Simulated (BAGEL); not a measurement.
**HF/cc-pVDZ (density fitting with qzvpp-jkfit) run of C3H4ClF (SMILES C/C(Cl)=C/F)**

Aim: the energy change on altering one bond length of C3H4ClF at HF/cc-pVDZ (density fitting with qzvpp-jkfit), from 2 runs. 

Program for the calculation: BAGEL 1.2.2.

1 further run of the same task is left out (set aside as unsound or not needed).

## 1. The structure to begin with

C3H4ClF: 9 atoms, total charge 0, spin state singlet. SMILES: `C/C(Cl)=C/F`. The coordinates come from a PBE0-D4/def2-TZVP relaxation.

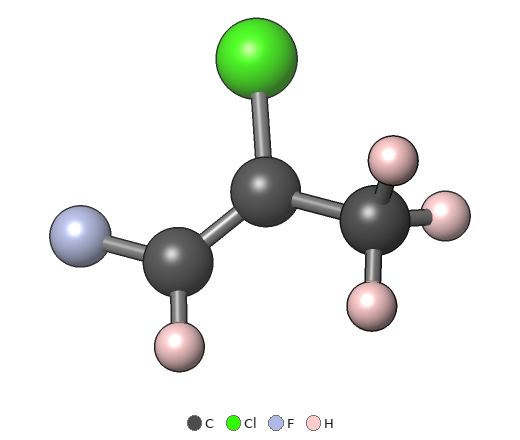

Viewed from a chosen angle; carbon dark grey, chlorine green, fluorine light blue, hydrogen pink.

## 2. The energy at HF/cc-pVDZ (density fitting with qzvpp-jkfit)

File input.json:

```json
{ "bagel" : [

{
  "title" : "molecule",
  "basis" : "cc-pvdz.json",
  "df_basis" : "qzvpp-jkfit",
  "angstrom" : true,
  "geometry" : [
    { "atom" : "C", "xyz" : [      -0.262400,      -1.054600,      -0.407800 ] },
    { "atom" : "C", "xyz" : [       0.365700,       0.109200,       0.268100 ] },
    { "atom" : "Cl", "xyz" : [       1.840500,      -0.196100,       1.104900 ] },
    { "atom" : "C", "xyz" : [      -0.148300,       1.329600,       0.251200 ] },
    { "atom" : "F", "xyz" : [       0.417300,       2.368500,       0.857300 ] },
    { "atom" : "H", "xyz" : [      -0.494700,      -1.841200,       0.314300 ] },
    { "atom" : "H", "xyz" : [       0.413700,      -1.478800,      -1.154200 ] },
    { "atom" : "H", "xyz" : [      -1.186400,      -0.753900,      -0.905100 ] },
    { "atom" : "H", "xyz" : [      -1.071600,       1.574900,      -0.259700 ] }
  ]
},

{
  "title" : "hf"
},

{
  "title" : "print",
  "file" : "orbitals.molden",
  "orbitals" : true
}

]}
```

The basis set cc-pVDZ is read from a file made from the Basis Set Exchange's data (not shown).

Run with:

```sh
$ BAGEL_NUM_THREADS=1 BAGEL input.json > input.out
```

What it wrote:

```text
* using 1 threads per process

  ===============================================================
  ===============================================================

  *** Geometry ***

  { "atom" : "C", "xyz" : [     -0.495864,     -1.992905,     -0.770630 ] },
  { "atom" : "C", "xyz" : [      0.691073,      0.206358,      0.506636 ] },
  { "atom" : "Cl", "xyz" : [      3.478041,     -0.370575,      2.087958 ] },
  { "atom" : "C", "xyz" : [     -0.280246,      2.512580,      0.474699 ] },
  { "atom" : "F", "xyz" : [      0.788583,      4.475816,      1.620062 ] },
  { "atom" : "H", "xyz" : [     -0.934848,     -3.479364,      0.593941 ] },
  { "atom" : "H", "xyz" : [      0.781780,     -2.794527,     -2.181122 ] },
  { "atom" : "H", "xyz" : [     -2.241971,     -1.424665,     -1.710391 ] },
  { "atom" : "H", "xyz" : [     -2.025031,      2.976130,     -0.490762 ] },

  Number of auxiliary basis functions:      502

  Since a DF basis is specified, we compute 2- and 3-index integrals:
    o Being stored without compression. Storage requirement is 0.035 GB

  Number of basis functions:       94
  Number of electrons      :       48

    * METHOD: MOLECULE                             0.24

  *** RHF ***

  === Nuclear Repulsion ===
   215.4625212528

      * DIIS with orbital gradients will be used.

  === RHF iteration (cc-pvdz.json) ===
      0       -674.71301320          0.01142760           0.09
      1       -674.82751777          0.00561374           0.08
      2       -674.85250675          0.00156601           0.08
      3       -674.85499412          0.00040978           0.08
      4       -674.85512662          0.00009157           0.08
      5       -674.85513677          0.00003788           0.08
      6       -674.85513820          0.00001464           0.08
      7       -674.85513856          0.00000390           0.08
      8       -674.85513858          0.00000170           0.08
      9       -674.85513859          0.00000067           0.08
     10       -674.85513859          0.00000025           0.08
     11       -674.85513859          0.00000011           0.08
     12       -674.85513859          0.00000004           0.08
     13       -674.85513859          0.00000002           0.08
     14       -674.85513859          0.00000001           0.08
    * SCF iteration converged.

    * Permanent dipole moment:
           (    0.837696,     0.461223,     0.632085) a.u.

    * METHOD: HF                                   1.43

    * METHOD: PRINT                                0.01

  ===============================================================
```

It took 1.9 s on 1 thread of Arm Neoverse V2, shared host; peak memory 0.14 GiB.

## 3. The distorted shape at the same level

File input.json:

```json
{ "bagel" : [

{
  "title" : "molecule",
  "basis" : "cc-pvdz.json",
  "df_basis" : "qzvpp-jkfit",
  "angstrom" : true,
  "geometry" : [
    { "atom" : "C", "xyz" : [      -2.032126,      -0.688247,      -1.411941 ] },
    { "atom" : "C", "xyz" : [      -1.404026,       0.475553,      -0.736041 ] },
    { "atom" : "Cl", "xyz" : [       1.840500,      -0.196100,       1.104900 ] },
    { "atom" : "C", "xyz" : [      -1.918026,       1.695953,      -0.752941 ] },
    { "atom" : "F", "xyz" : [      -1.352426,       2.734853,      -0.146841 ] },
    { "atom" : "H", "xyz" : [      -2.264426,      -1.474847,      -0.689841 ] },
    { "atom" : "H", "xyz" : [      -1.356026,      -1.112447,      -2.158341 ] },
    { "atom" : "H", "xyz" : [      -2.956126,      -0.387547,      -1.909241 ] },
    { "atom" : "H", "xyz" : [      -2.841326,       1.941253,      -1.263841 ] }
  ]
},

{
  "title" : "hf"
},

{
  "title" : "print",
  "file" : "orbitals.molden",
  "orbitals" : true
}

]}
```

The basis set cc-pVDZ is read from a file made from the Basis Set Exchange's data (not shown).

Run with:

```sh
$ BAGEL_NUM_THREADS=1 BAGEL input.json > input.out
```

What it wrote:

```text
* using 1 threads per process

  ===============================================================
  ===============================================================

  *** Geometry ***

  { "atom" : "C", "xyz" : [     -3.840162,     -1.300598,     -2.668182 ] },
  { "atom" : "C", "xyz" : [     -2.653225,      0.898665,     -1.390916 ] },
  { "atom" : "Cl", "xyz" : [      3.478041,     -0.370575,      2.087958 ] },
  { "atom" : "C", "xyz" : [     -3.624544,      3.204887,     -1.422852 ] },
  { "atom" : "F", "xyz" : [     -2.555715,      5.168123,     -0.277489 ] },
  { "atom" : "H", "xyz" : [     -4.279145,     -2.787057,     -1.303611 ] },
  { "atom" : "H", "xyz" : [     -2.562518,     -2.102220,     -4.078673 ] },
  { "atom" : "H", "xyz" : [     -5.586269,     -0.732358,     -3.607943 ] },
  { "atom" : "H", "xyz" : [     -5.369328,      3.668437,     -2.388313 ] },

  Number of auxiliary basis functions:      502

  Since a DF basis is specified, we compute 2- and 3-index integrals:
    o Being stored without compression. Storage requirement is 0.035 GB

  Number of basis functions:       94
  Number of electrons      :       48

    * METHOD: MOLECULE                             0.24

  *** RHF ***

  === Nuclear Repulsion ===
   168.0766792204

      * DIIS with orbital gradients will be used.

  === RHF iteration (cc-pvdz.json) ===
      0       -674.37046398          0.01259472           0.09
      1       -673.94313372          0.02013994           0.09
      2       -674.55990911          0.00719339           0.09
      3       -674.60693137          0.00340527           0.09
      4       -674.62223392          0.00141282           0.09
      5       -674.62601334          0.00040133           0.09
      6       -674.62675834          0.00035373           0.09
      7       -674.62731999          0.00022150           0.08
      8       -674.62801472          0.00015941           0.09
      9       -674.62826327          0.00008370           0.09
     10       -674.62839841          0.00003973           0.08
     11       -674.62840517          0.00002036           0.08
     12       -674.62840932          0.00000835           0.08
     13       -674.62840961          0.00000523           0.08
     14       -674.62840968          0.00000203           0.09
     15       -674.62840969          0.00000119           0.08
     16       -674.62840969          0.00000035           0.08
     17       -674.62840969          0.00000018           0.08
     18       -674.62840969          0.00000007           0.08
     19       -674.62840969          0.00000004           0.08
     20       -674.62840969          0.00000003           0.09
     21       -674.62840969          0.00000003           0.09
     22       -674.62840969          0.00000002           0.09
     23       -674.62840969          0.00000001           0.09
    * SCF iteration converged.

    * Permanent dipole moment:
           (    4.052983,    -0.252109,     2.444771) a.u.

    * METHOD: HF                                   2.25

    * METHOD: PRINT                                0.01

  ===============================================================
```

Wall time 2.7 s (1 thread of Arm Neoverse V2, shared host); peak memory 0.14 GiB.

## 4. What came out

Level: HF/cc-pVDZ (density fitting with qzvpp-jkfit).

| quantity | value |
| --- | --- |
| first shape: total energy | -674.85514 Eh |
| first shape: dipole moment | 2.91 D |
| first shape: HOMO energy | -9.80 eV |
| first shape: LUMO energy | 4.49 eV |
| first shape: HOMO–LUMO gap | 14.29 eV |
| distorted shape: total energy | -674.62841 Eh |
| distorted shape: dipole moment | 12.05 D |
| distorted shape: HOMO energy | -8.47 eV |
| distorted shape: LUMO energy | -3.20 eV |
| distorted shape: HOMO–LUMO gap | 5.28 eV |
| energy change with the C2–Cl3 bond stretched from 1.723 to 3.790 Å | 6.170 eV |

One bond (distorted shape) is far stretched, which a spin-restricted single reference describes badly; a broken-symmetry solution may lie lower. With the C2–Cl3 bond stretched from 1.723 to 3.790 Å the energy rises by 6.17 eV (142 kcal/mol). The first shape isn't relaxed at this level, so the change isn't measured from a minimum. A restricted reference can't describe the breaking bond well at this length.
